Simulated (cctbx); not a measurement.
# What bonding does to the structure factors of Cu₂O

Cu₂O (space group Pn3̄m, No. 224); a = 4.327 Å. Static structure factors of the conventional cell, from a PBE density from GPAW (a 550 eV cutoff and 5 × 5 × 5 k-points), are set against those of free spherical atoms at the same places. The cell and the atoms were relaxed with PBE first. The right panel gives the relative changes of the structure factors for X-rays and for electrons, without the weakest reflections.

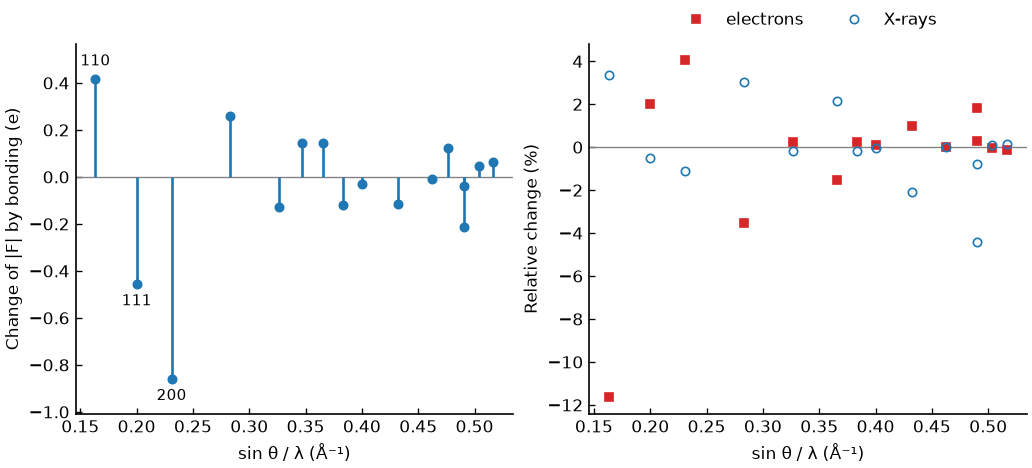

Among the reflections shown the largest change is on 200: |F| goes from 78.76 to 77.90 e, a change of −1.1 %. Past 0.33 Å⁻¹ no reflection shown changes by more than 0.22 e. The outer electrons, which bonding moves, are spread out in space, so they scatter to low angles; the compact cores rule the rest. The reflection 221 is absent for spherical atoms (0.00 e) and appears with 0.15 e, since the bonds aren't spherical. Electrons feel the nuclei and the electrons together, and at low angles the two nearly cancel, so the same change of density weighs more: for electrons the structure factor of 110 changes by −11.6 %, for X-rays by 3.4 %.

Values given without a source come from calculations.

Wall times in the study that this comes from, which may hold more runs than are used here (Cu2O), on shared hosts:

| program | run | level | atoms | k-mesh | cutoff | hardware | wall time |
| --- | --- | --- | --- | --- | --- | --- | --- |
| GPAW | SCF and density | PBE | 6 | 5×5×5 | 550 eV | 8 MPI ranks of Arm Neoverse N1 | 24 s |
| cctbx | structure factors | – | – | – | – | 1 thread of Arm Neoverse N1 | 0.67 s |

Each time is that of one step. Some steps read the files of earlier runs, which need not all be listed here.
